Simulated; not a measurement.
# Molecular dynamics of GaSnSiH₇

System: GaSnSiH₇, SMILES [GaH2][SiH2][SnH3].
Method: RKS r2SCAN, rpa/def2-SVP.

The geometry comes from this level: PBE0-D4/def2-TZVP.

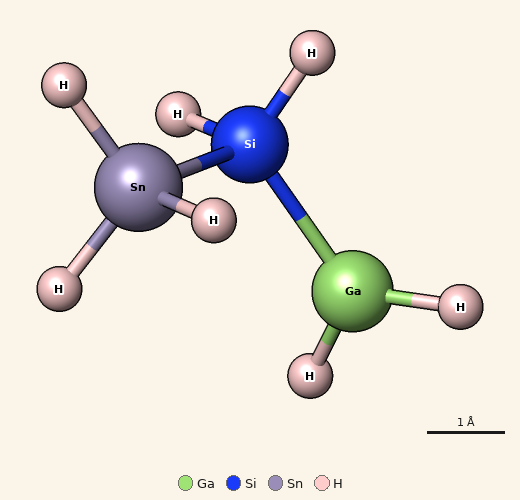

Figure 1. The structure as given in the input (ball-and-stick view, seen at a tilt). Sticks mark near contacts. Bond lengths as drawn: Ga–H 1.57 Å, Ga–Si 2.40 Å, H–Si 1.49 Å, H–Sn 1.71 Å and Si–Sn 2.57 Å.

Input
```yaml
crystal:
  periodic: [false, false, false]
  atoms:
    - {symbol: Ga, position_ang: [-1.688613, 1.174420, -0.961982]}
    - {symbol: Si, position_ang: [0.097446, 0.891936, 0.614450]}
    - {symbol: Sn, position_ang: [1.145375, -1.431620, 0.283690]}
    - {symbol: H, position_ang: [-3.147558, 0.714915, -0.601972]}
    - {symbol: H, position_ang: [-1.396717, 1.746960, -2.395972]}
    - {symbol: H, position_ang: [1.191282, 1.888479, 0.434875]}
    - {symbol: H, position_ang: [-0.361447, 0.961509, 2.030820]}
    - {symbol: H, position_ang: [-0.019804, -2.656421, 0.536181]}
    - {symbol: H, position_ang: [1.741731, -1.600451, -1.309249]}
    - {symbol: H, position_ang: [2.438294, -1.689727, 1.369160]}
basis:
  gaussian: {orbitals: def2-SVP}
hamiltonian: {xc: {name: r2SCAN}}
correlation: {method: rpa}
md: {timestep: 1 fs, n_steps: 20, ensemble: nve, temperature: 1500, initial_velocities: maxwell_boltzmann, seed: 96}
```

Launched with:
```bash
dft run in.yaml --threads 4 --pin off --events-out ev --progress --plain --max-ram 10444MiB
```

What the program printed
```
Error: forces are implemented only for Hartree–Fock and Kohn–Sham states of molecules, for MP2, coupled cluster and FCI on these and for active spaces without a correction or with SC-NEVPT2: ask for no forces
```

What the run reported

```csv
quantity,value
outcome,refused by the program
hardware,"4 threads of Arm Neoverse V2, 23 GiB of memory available, shared host"
```

What went wrong

The program refused the input: “forces are implemented only for Hartree–Fock and Kohn–Sham states of molecules, for MP2, coupled cluster and FCI on these and for active spaces without a correction or with SC-NEVPT2: ask for no forces”

Time and hardware: the run behind this (10 atoms in its input) lasted 0.05 s of wall time on 4 threads of Arm Neoverse V2. The machine was shared, and the program was a development build.
